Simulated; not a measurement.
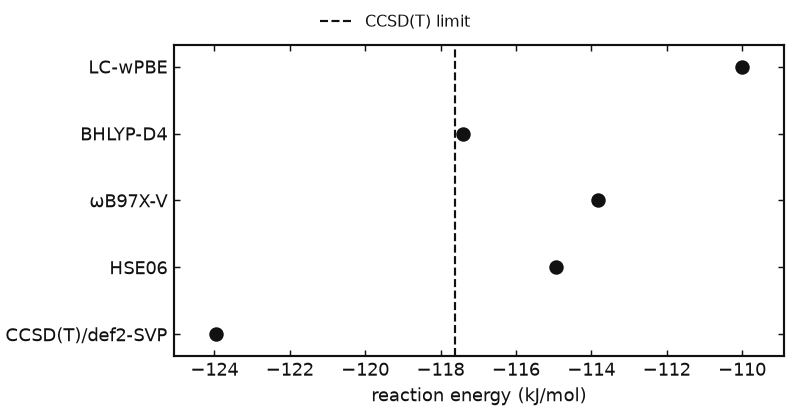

Electronic reaction energy of B₂H₂F₂ (FBBF) + CH₃FS (FCS) → CH₃BF₂S (FBSCF) + BH₂F (BF) (SMILES in brackets) at several levels (functionals in def2-TZVPP unless a basis is named), isolated molecules at PBE0-D4 triple-zeta geometries, minima by their frequencies, no zero-point or thermal terms. The line is frozen-core CCSD(T) at the basis limit (MP2 extrapolated from triple and quadruple zeta, plus CCSD(T) less MP2 in a smaller set). No dispersion term is added to LC-wPBE and HSE06. The distance of CCSD(T)/def2-SVP to the limit includes basis error.

What do zero-point energy and temperature add?

Zero-point change 3.1 kJ/mol; at 298.15 K and 1 bar the CCSD(T) limit plus thermal terms gives an enthalpy of reaction of −114.5 and a free energy of −111.1 kJ/mol (harmonic PBE0-D4 modes, ideal gas).

Give the values.

```
           level  kJ/mol  less CCSD(T) limit
         LC-wPBE  −110.0                 7.6
        BHLYP-D4  −117.4                 0.2
         ωB97X-V  −113.8                 3.8
           HSE06  −114.9                 2.7
CCSD(T)/def2-SVP  −124.0                −6.3
   CCSD(T) limit  −117.6                 0.0
```

Note: one conformer of each flexible molecule.
